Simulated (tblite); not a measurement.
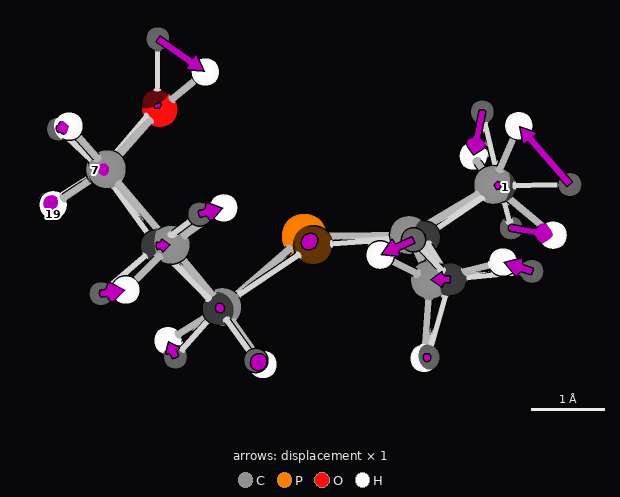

A relaxation of C6H13OP. The starting structure is drawn faded, the final one solid; purple arrows show the displacements, at their true length. The two geometries are superimposed by the best rigid fit.

A ball-and-stick model, seen at a tilt.

Method: tblite 0.8.0, GFN2-xTB geometry optimisation, gas phase. 

### Atoms of which element are displaced furthest, and by how much?

Hydrogen: up to 1.08 Å, against 0.36 Å for phosphorus.

### What happened in the run?

An H atom moves most after the best rigid fit: 1.08 Å. By element the largest moves are H 1.08 Å, P 0.36 Å, C 0.29 Å, O 0.08 Å. Near-neighbour distances that change, for instance: C–H 1.141 → 1.088 Å, C–P 1.833 → 1.878 Å, C–C 1.491 → 1.527 Å, C–H 1.124 → 1.091 Å. Bond angles that change, for instance: C–P–C 119.6° → 102.7°, C–C–P 122.7° → 127.9°, P–C–H 111.4° → 106.4°. Among other motions, groups turn about C–C by about 55°, C–O by about 45°. The energy falls by 98.5 kJ/mol in 109 geometry steps. Cost: 0.96 s on 1 thread of Intel(R) Xeon(R) Platinum 8375C CPU @ 2.90GHz (shared host).
